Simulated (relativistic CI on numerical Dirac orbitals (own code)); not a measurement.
## Relativistic CI calculation for Tc⁴⁺

- system: Tc⁴⁺.
- method: Dirac-Coulomb-Breit CI, KLI orbitals optimised for each configuration, model QED (radiative potential, 1s self-energy scaled to tabulated hydrogen-like ionisation energies), multiplet model of photoemission in the sudden approximation in a parametric crystal field (relativistic CI on numerical Dirac orbitals, in-house)

## Input
```
atom Tc  Z=43  charge=4  electrons=39
nucleus A=97  rms_radius_fm=4.4112
hamiltonian dirac-coulomb  breit=on  qed=on  c_scale=1
orbitals kli  potential=per-configuration
slater_scale 1
correlation none
mixing on
configurations
  [Kr] 4d3
  [Ar] 3d9 4s2 4p6 4d3
end
photoemission 3d T=300 lorentz=0.21 gauss=0.5
crystal_field Td 10Dq=-14550
```

Hardware: 1 CPU thread, shared host.

The program writes its results to a structured record and prints no log; tables and figures of this report are taken from that record.

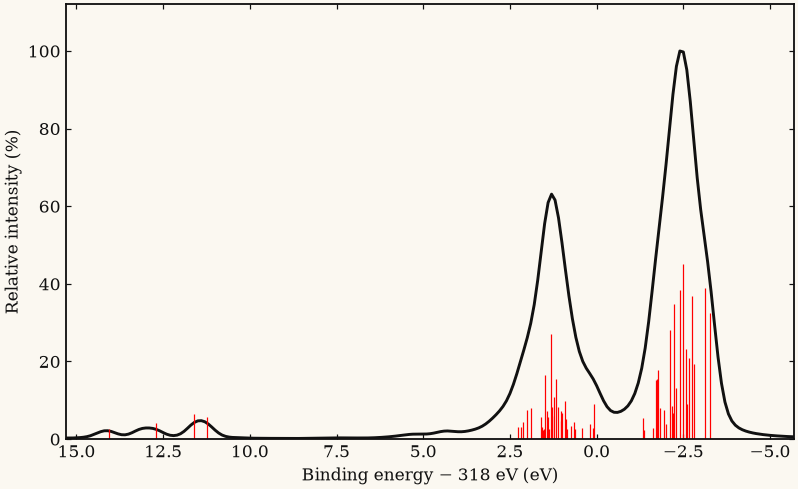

Figure 1. 3d photoemission of Tc⁴⁺, [Kr] 4d³, in a field of Td symmetry with 10Dq = −14,550 cm⁻¹. Sticks are the strongest transitions, on a scale of their own. Multiplet model: relativistic Dirac–Coulomb–Breit theory, one configuration a step, Slater integrals scaled by 1, 300 K, Voigt broadening (Lorentzian 0.21 eV, Gaussian 0.5 eV full widths), computed with a radial Dirac CI code. The main maxima lie at 315.6 eV (100) and 319.3 eV (63), heights in % of the largest; the centroid is at 317.6 eV. The ground state has S = 1.44.

## Results in brief

| quantity | value |
| --- | --- |
| outcome | converged |
| CPU time | 1.3 s |

## Notes

Caveats: free-ion energies without screening by ligands, so binding energies differ from solids by tens of eV.
